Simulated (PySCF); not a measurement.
# C4H8Cl2 (1,2-dichlorobutane) at 6 levels

Wanted: a comparison of 6 runs (B3LYP/6-31G*, BHLYP/6-31G*, M06-2X/6-31G*, PBE0/6-31G*, wB97M-V/6-31G*, wB97X/6-31G*) of C4H8Cl2 (1,2-dichlorobutane). Input form: a Python script.

The results are computed with PySCF 2.14.0.

## (1) The system as given

C4H8Cl2 has 14 atoms, charge 0, and is taken as a singlet. As SMILES, `CCC(Cl)CCl`. The C5–H13 distance was set to 1.418 Å, away from the relaxed value.

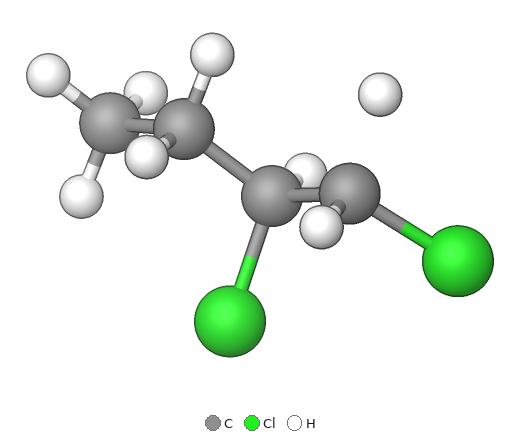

The structure, seen from a chosen angle (carbon grey, chlorine green, hydrogen white).

## (2) A single-point energy at B3LYP/6-31G(d) (spherical functions) (run 1)

File calc.py:

```python
from pyscf import gto, dft

mol = gto.M(
    atom='''
C       -0.428344      -1.707887       0.988544
C        0.025566      -0.760707      -0.115276
C       -0.602364       0.623493       0.022774
Cl      -2.375974       0.505273      -0.205836
C       -0.043844       1.596873      -1.000476
Cl      -0.647194       3.249213      -0.711026
H        0.032166      -2.683207       0.856624
H       -1.507894      -1.828357       0.964794
H       -0.144604      -1.320977       1.964264
H       -0.235844      -1.176467      -1.089796
H        1.111506      -0.646387      -0.074656
H       -0.455084       1.012473       1.033874
H        1.369800       1.652540      -0.905860
H       -0.339064       1.317123      -2.011826
''',
    max_memory=1860,
    verbose=4,
    charge=0,
    basis='6-31g*',
)

mf = dft.RKS(mol, xc='b3lyp')
mf.grids.level = 5
mf.conv_tol = 1e-10
mf.kernel()
if not mf.converged:
    mf = mf.newton().run(mf.mo_coeff, mf.mo_occ)

e_final = mf.e_tot
print(f'total energy: {e_final:.8f} hartree')
```

The run is started by

```console
OMP_NUM_THREADS=1 python calc.py
```

Output:

```text
PySCF version 2.14.0

[... 84 lines left out ...]
converged SCF energy = -1077.5992592075
total energy: -1077.59925921 hartree
```

It took 85 s on 1 thread of Intel Xeon at 2.50GHz (Skylake/Cascade Lake), shared host; peak memory 0.59 GiB.

## (3) A single-point energy at BHLYP/6-31G(d) (spherical functions) (run 2)

File job.py:

```python
from pyscf import gto, dft

mol = gto.M(
    atom='''
C   -0.428344  -1.707887   0.988544
C    0.025566  -0.760707  -0.115276
C   -0.602364   0.623493   0.022774
Cl  -2.375974   0.505273  -0.205836
C   -0.043844   1.596873  -1.000476
Cl  -0.647194   3.249213  -0.711026
H    0.032166  -2.683207   0.856624
H   -1.507894  -1.828357   0.964794
H   -0.144604  -1.320977   1.964264
H   -0.235844  -1.176467  -1.089796
H    1.111506  -0.646387  -0.074656
H   -0.455084   1.012473   1.033874
H    1.369800   1.652540  -0.905860
H   -0.339064   1.317123  -2.011826
''',
    basis='6-31g*',
    verbose=3,
    spin=0,
    max_memory=1860,
)

calc0 = dft.RKS(mol, xc='bhandhlyp')
calc0.grids.level = 5
calc0.conv_tol = 1e-10
calc0.kernel()
if not calc0.converged:
    calc0 = calc0.newton().run(calc0.mo_coeff, calc0.mo_occ)

e_tot = calc0.e_tot
print('E = %.10f Eh' % e_tot)
```

The run is started by

```console
OMP_NUM_THREADS=1 python job.py
```

Output:

```text
converged SCF energy = -1077.46470491549
E = -1077.4647049155 Eh
```

It took 76 s on 1 thread of Intel Xeon at 2.50GHz (Skylake/Cascade Lake), shared host; peak memory 0.59 GiB.

Runs 3 to 5 aren't shown in full; the table further down has their settings and results.

## (4) The energy at wB97X/6-31G(d) (spherical functions) (run 6)

File calc.py:

```python
from pyscf import gto, dft

mol = gto.Mole()
mol.atom = '''
C     -0.809453    -3.227439     1.868077
C      0.048313    -1.437528    -0.217840
C     -1.138303     1.178231     0.043037
Cl    -4.489940     0.954828    -0.388974
C     -0.082853     3.017653    -1.890626
Cl    -1.223019     6.140123    -1.343644
H      0.060785    -5.070526     1.618785
H     -2.849507    -3.455094     1.823196
H     -0.273262    -2.496285     3.711921
H     -0.445681    -2.223200    -2.059416
H      2.100442    -1.221494    -0.141079
H     -0.859984     1.913297     1.953739
H      2.588547     3.122848    -1.711827
H     -0.640738     2.489002    -3.801800
'''
mol.verbose = 3
mol.unit = 'bohr'
mol.basis = '6-31g*'
mol.max_memory = 1860
mol.build()

mf = dft.RKS(mol, xc='wb97x')
mf.grids.level = 5
mf.conv_tol = 1e-10
mf.kernel()
if not mf.converged:
    mf = mf.newton().run(mf.mo_coeff, mf.mo_occ)

e_tot = mf.e_tot
print('E(%s) = %.9f' % ('WB97X', e_tot))
```

The run is started by

```console
OMP_NUM_THREADS=1 python calc.py
```

Output:

```text
converged SCF energy = -1077.52887908375
E(WB97X) = -1077.528879084
```

It took 2.6 min on 1 thread of Intel Xeon at 2.50GHz (Skylake/Cascade Lake), shared host; peak memory 0.59 GiB.

## (5) Overview of the runs

```
run                                 level  nlc grid   energy (Eh)  dipole moment (D)  HOMO energy (eV)  LUMO energy (eV)  wall time
  1    B3LYP/6-31G* (spherical functions)         –  -1077.599259               2.92             -7.92              0.14       85 s
  2    BHLYP/6-31G* (spherical functions)         –  -1077.464705               3.06             -9.47              1.53       76 s
  3   M06-2X/6-31G* (spherical functions)         –  -1077.450961               3.03             -9.53              1.39    1.8 min
  4     PBE0/6-31G* (spherical functions)         –  -1077.077109               3.01             -8.22              0.39       76 s
  5  wB97M-V/6-31G* (spherical functions)         1  -1077.437163               2.98            -10.46              2.52    7.5 min
  6    wB97X/6-31G* (spherical functions)         –  -1077.528879               3.06            -10.67              2.65    2.6 min
```

## (6) Outcome

```
            quantity           value
 run 6: total energy  -1077.52888 Eh
run 6: dipole moment          3.06 D
  run 6: HOMO energy       -10.67 eV
  run 6: LUMO energy         2.65 eV
run 6: HOMO–LUMO gap        13.32 eV
```

The dipole moment (its size) runs from 2.92 D (B3LYP/6-31G*) to 3.06 D (BHLYP/6-31G*). The HOMO–LUMO gap runs from 8.06 eV (B3LYP/6-31G*) to 13.32 eV (wB97X/6-31G*). Totals of different functionals can't be ranked against each other. All runs together took 16 min, the longest 7.5 min.
